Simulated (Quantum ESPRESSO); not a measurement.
# Band structure of Hf₂CO₂

A single layer of Hf₂CO₂ with a hexagonal cell, 4.6 Å from its lowest to its highest nuclei, a = 3.270 Å in the plane. The bands below were taken from a PBE calculation with spin–orbit coupling by Quantum ESPRESSO (a plane-wave cutoff of 1007 eV). Dots are the computed points. Zero is the top of the valence band.

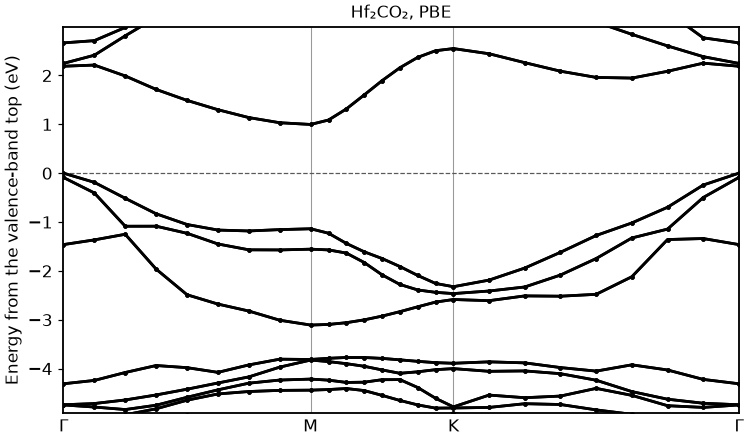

Along this path the valence-band top lies at Γ and the conduction-band bottom at M. That makes an indirect gap of 1.00 eV. Vertical transitions start at 2.14 eV, at M. The uppermost set of filled bands, three in number, spans 3.1 eV on these lines. PBE as a rule gives too small a gap, so the measured one is probably larger.

| point | highest filled (eV) | lowest empty (eV) | difference (eV) |
| --- | --- | --- | --- |
| Γ | 0.00 | 2.19 | 2.19 |
| M | −1.14 | 1.00 | 2.14 |
| K | −2.32 | 2.55 | 4.87 |

Wall times in the study that this comes from, which may hold more runs than are used here (Quantum ESPRESSO's pw.x, PBE, spin-orbit, Hf2CO2, 5 atoms, cutoff 74 Ry), all on 8 MPI ranks of Intel Xeon 6975P-C (Granite Rapids), shared host:

| run | k-mesh | wall time |
| --- | --- | --- |
| SCF | 12×12×1 | 84 s |
| bands at fixed density | – | 26 s |

Each time is that of one step. Some steps read the files of earlier runs, which need not all be listed here.

[This study's Quantum ESPRESSO runs used version 7.5.]
